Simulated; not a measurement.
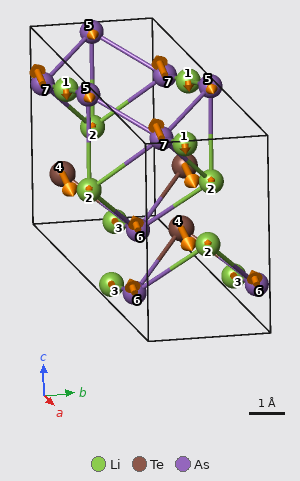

This is a relaxation of a crystal of Li3TeAs3 (built on the In3AsSe3-8 type type). The starting structure is drawn; orange arrows show the displacements (the part carried along by the change of the cell is left out), 20 times their true length.

The picture is a ball-and-stick view of the conventional cell (2 times the calculation's cell), seen slightly off an axis. Lengths and directions refer to the drawn axes.

Level of theory: DFT, r2SCAN+rVV10, plane waves, PAW.

Input
```yaml
crystal:
  lattice:
    - [6.6249689514, -1.8377997844, 0.3746923609]
    - [6.6249689514, 1.8377997844, 0.3746923609]
    - [-0.669500973, 0.0, 5.8490643884]
  atoms:
    - { symbol: Li, position: [0.3092626165, 0.3092626165, 0.8652674639] }
    - { symbol: Li, position: [0.4983381558, 0.4983381558, 0.4684187307] }
    - { symbol: Li, position: [0.6837180332, 0.6837180332, 0.1003758462] }
    - { symbol: Te, position: [0.2666230163, 0.2666230163, 0.4122047838] }
    - { symbol: As, position: [0.5032184662, 0.5032184662, -0.0460454187] }
    - { symbol: As, position: [0.8850620456, 0.8850620456, 1.177814868] }
    - { symbol: As, position: [0.1037736664, 0.1037736664, 0.7719637261] }
kpoints:
  mp_grid: { grid: [6, 6, 4] }
hamiltonian:
  xc: r2scan
  dispersion: rvv10
scf:
  occupations: { method: fermi_dirac, width: 0.03 }
relax:
  f_tol: 0.01
  cell: {}
  max_steps: 120
```

Run as
```bash
dft run input.yaml --threads 4 --pin off --max-ram 4608MiB --backend cpu --events-out ev --progress --plain --runs-dir out
```

### Describe the change and its energy.

The atom that moves furthest relative to the cell is Te4 (0.065 Å along [2 0 −1]). Largest moves by element: Te 0.065 Å, As 0.053 Å, Li 0.016 Å. Cell: a 13.271 → 13.387 Å (+0.9 %), b 3.676 → 3.692 Å (+0.4 %), c 5.887 → 5.960 Å (+1.2 %), β 93.3° → 94.4°. Volume +2.4 %. Some distances before and after: Li1–As7 2.751 → 2.813 Å, Li2–As5 3.033 → 3.088 Å, Te4–As6 2.829 → 2.797 Å, Li1–As5 2.597 → 2.623 Å. The space group stays Cm (No. 8). After 6 accepted moves (7 points after the start) the energy has fallen by 2.8 meV per atom. Largest force component: 0.15 eV/Å at the start, 0.0051 eV/Å at the end. Pressure: 0.59 GPa at the start and 0.00 GPa at the end. The SCF was repeated once at an unchanged geometry on a basis and grid sized afresh for the cell, which shifted the energy by less than 0.05 meV per atom at most.

Time and hardware: the r2SCAN+rVV10 relaxation behind this (7 atoms in its input) took 2.8 min (wall time) on 4 threads of Arm Neoverse V1, with a peak memory of 1.3 GiB. The host was shared, and the program was a development build.
